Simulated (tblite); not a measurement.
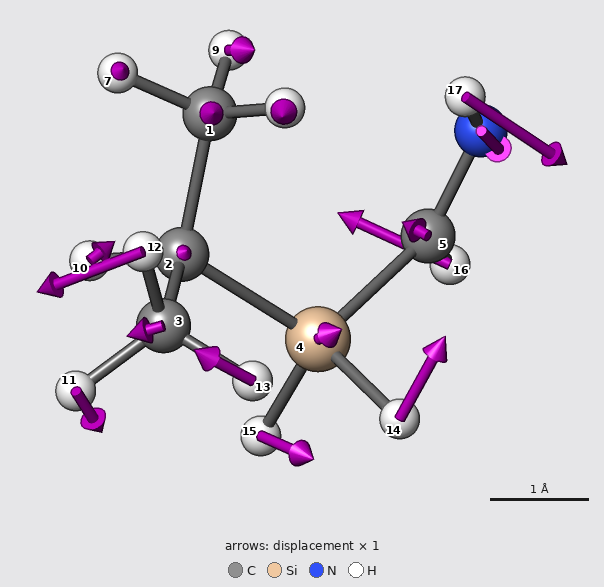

A relaxation of C$_{4}$H$_{11}$NSi. The starting structure is drawn; purple arrows show the displacements, at their true length. The two geometries are superimposed by the best rigid fit.

A ball-and-stick model, seen from a free direction.

All numbers below come from tblite 0.8.0, GFN2-xTB geometry optimisation, gas phase. 

What did the optimiser do to the structure, and how much energy did it gain?

Answer. The largest move after the best rigid fit is that of an H atom, 1.53 Å. By element the largest moves are H 1.53 Å, N 0.81 Å, C 0.42 Å, Si 0.38 Å. Among the contacts that change: C–Si 1.817 → 1.906 Å, C–Si 1.845 → 1.911 Å, C–H 1.135 → 1.090 Å, H–Si 1.499 → 1.469 Å. Bond angles that change, for instance: C–Si–C 116.0° → 107.5°, C–N–H 121.5° → 114.8°, H–Si–H 104.5° → 110.7°. Among other motions, groups turn about C–Si by about 70°, C–C by about 40°, C–Si by about 40°. Over 126 geometry steps the energy falls by 67.4 kJ/mol. Cost: 1.3 s on 1 thread of Arm Neoverse N1, with other jobs on the host.
